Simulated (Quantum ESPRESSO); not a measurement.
**Run report: RbCu₃S₂, relaxation of cell and atoms**

System: RbCu₃S₂ (P6/mmm, 6 atoms in the cell).
Method: Kohn-Sham DFT of a periodic cell, PBE with D3M, SSSP 1.3 efficiency PBE, no spin polarisation (Quantum ESPRESSO 7.5).

The structure was made by swapping elements on the sites of another compound; it need not be a known phase. The run did not end well.

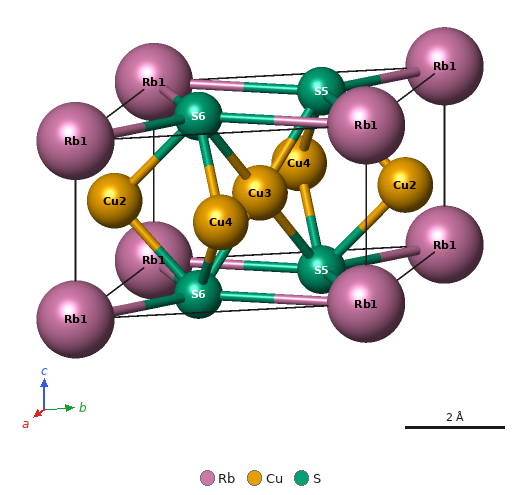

Fig. 1: The structure as given in the input (ball-and-stick view of the cell of the calculation, seen slightly off an axis; atoms are numbered from 1 in the order of the input). An atom can appear more than once, as a periodic image.

### Input
```python
import numpy as np
from ase.calculators.espresso import Espresso, EspressoProfile
from ase.io import read

atoms = read('RbCu3S2.xyz')

input_data = {
    'control': {'calculation': 'scf', 'prefix': 'pwscf', 'outdir': './tmp', 'tprnfor': True, 'tstress': True, 'disk_io': 'low'},
    'system': {'ecutwfc': 60.0, 'ecutrho': 440.0, 'nbnd': 37, 'occupations': 'smearing', 'smearing': 'fd', 'degauss': 0.00734986, 'vdw_corr': 'grimme-d3', 'dftd3_version': 5},
    'electrons': {'conv_thr': 0.0001, 'electron_maxstep': 120, 'mixing_beta': 0.5, 'diagonalization': 'paro'},
}
pseudopotentials = {'Cu': 'Cu.paw.z_11.ld1.psl.v1.0.0-low.upf', 'Rb': 'Rb_ONCV_PBE-1.0.oncvpsp.upf', 'S': 's_pbe_v1.4.uspp.F.UPF'}
profile = EspressoProfile(command='pw.x', pseudo_dir='pseudo')
dft = Espresso(profile=profile, input_data=input_data, pseudopotentials=pseudopotentials, kpts=(2, 2, 3), koffset=(0, 0, 0))
atoms.calc = dft

from ase.optimize import FIRE
from ase.filters import FrechetCellFilter
done = FIRE(FrechetCellFilter(atoms), trajectory='opt.traj').run(fmax=0.02, steps=30)
print('converged', done)
print('cell (A)', np.round(atoms.cell.cellpar(), 5))
print(f'energy {atoms.get_potential_energy():.8f} eV')
print('forces (eV/A)')
print(np.round(atoms.get_forces(), 6))
print('stress (eV/A^3, Voigt)')
print(np.round(atoms.get_stress(), 8))
print(f'Fermi level {dft.get_fermi_level():.4f} eV')
```

### File RbCu3S2.xyz
```
6
Lattice="6.0920601800 0.0000000000 0.0000000000 -3.0460300900 5.2758788800 0.0000000000 0.0000000000 0.0000000000 3.6906762500" Properties=species:S:1:pos:R:3 pbc="T T T"
Rb     0.0000000000      0.0000000000      0.0000000000
Cu     3.0460300900      0.0000000000      1.8453381250
Cu     1.5230150450      2.6379394400      1.8453381250
Cu    -1.5230150450      2.6379394400      1.8453381250
S     -0.0000000305      3.5172526043      0.0000000000
S      3.0460301205      1.7586262757      0.0000000000
```

Run on 1 thread of Intel Xeon (Granite Rapids), 16 GiB of memory available, shared host.

Command:
```bash
OMP_NUM_THREADS=1 python run.py
```

### The program's output
```
Step          Energy          fmax
FIRE:    0   -10024.289779        2.022471
FIRE:    1   -10024.371629        1.998159
FIRE:    2   -10024.528962        1.936933
FIRE:    3   -10024.748023        1.855503
FIRE:    4   -10025.007518        1.731685
FIRE:    5   -10025.277188        1.555997
FIRE:    6   -10025.520910        0.697494
FIRE:    7   -10025.689083        0.345184
FIRE:    8   -10025.741463        0.331985
FIRE:    9   -10025.741690        0.328266
FIRE:   10   -10025.742132        0.317935
FIRE:   11   -10025.742749        0.304773
FIRE:   12   -10025.743473        0.291788
FIRE:   13   -10025.744280        0.271471
FIRE:   14   -10025.745056        0.248899
FIRE:   15   -10025.745748        0.219964
FIRE:   16   -10025.746340        0.189009
FIRE:   17   -10025.746658        0.151117
FIRE:   18   -10025.746504        0.106786
FIRE:   19   -10025.745724        0.050902
FIRE:   20   -10025.744354        0.053999
FIRE:   21   -10025.744383        0.053606
FIRE:   22   -10025.744435        0.053896
FIRE:   23   -10025.744521        0.051599
FIRE:   24   -10025.744636        0.052178
FIRE:   25   -10025.744775        0.047645
FIRE:   26   -10025.744937        0.047105
FIRE:   27   -10025.745116        0.042571
FIRE:   28   -10025.745334        0.040257
FIRE:   29   -10025.745597        0.035849
FIRE:   30   -10025.745907        0.032335
converged False
cell (A) [  5.59507   5.59507   3.36096  90.       90.      120.     ]
energy -10025.74590732 eV
forces (eV/A)
[[ 0.  0.  0.]
 [-0. -0.  0.]
 [ 0.  0.  0.]
 [ 0.  0.  0.]
 [ 0.  0.  0.]
 [-0. -0.  0.]]
stress (eV/A^3, Voigt)
[ 0.00212921  0.00212921 -0.00089979 -0.         -0.         -0.        ]
Fermi level 11.8201 eV
```

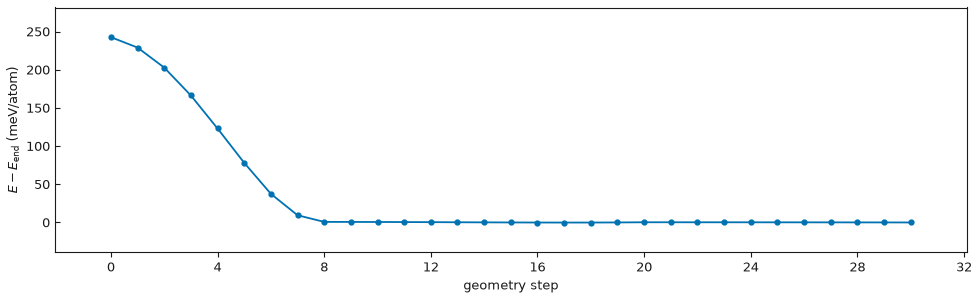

Fig. 2: Progress of the relaxation, step by step (steps are counted from 0).

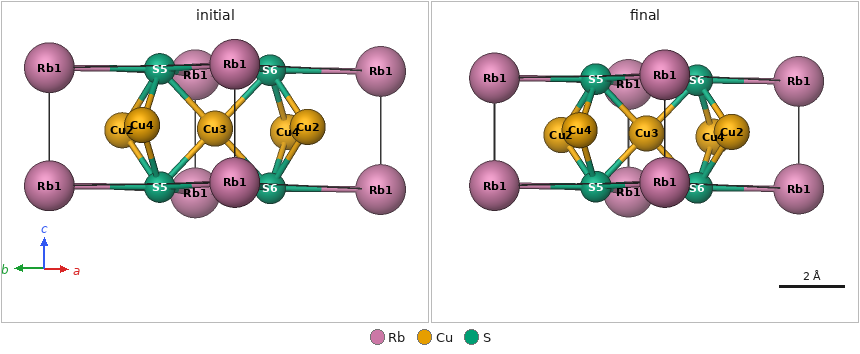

Fig. 3: Before (left) and after (right) the relaxation, at one scale (ball-and-stick view of the cell of the calculation, seen at an oblique angle). The relaxation stopped without meeting its thresholds, so the last structure isn't shown to be converged. Over 30 geometry steps the energy falls by 243 meV per atom. All forces vanish by symmetry, so only the cell relaxes. The atoms keep their places relative to the cell (all moves are under 0.005 Å). Cell: a = b 6.092 → 5.595 Å (−8.2 %), c 3.691 → 3.361 Å (−8.9 %). Volume −23.2 %. Among the contacts that change: Rb1–S5 3.517 → 3.230 Å, Cu2–S5 2.549 → 2.331 Å. The space group stays P6/mmm (No. 191). (Atoms are counted from 1 in the order of the input.)

### What the run reported

```csv
quantity,value
outcome,not converged
space group (tolerance 0.01 Å),P6/mmm (191)
electrons treated,54
free energy,−10025.7468 eV
Fermi energy,11.820 eV
gap on the k-point mesh,none (metallic)
pressure,−0.18 GPa
final volume,91.12 Å³
largest force (length of the vector) at the end,under 0.001 eV/Å
final cell,"a = 5.595 Å, b = 5.595 Å, c = 3.361 Å, α = 90.00°, β = 90.00°, γ = 120.00°"
wall time,16 min
peak memory,0.51 GiB
```

Settings chosen away from the usual ones: conv_thr set to 0.0001; diagonalization set to paro. The run did not converge. Its last values are not results. Points of doubt noted for this run: coarse mesh.
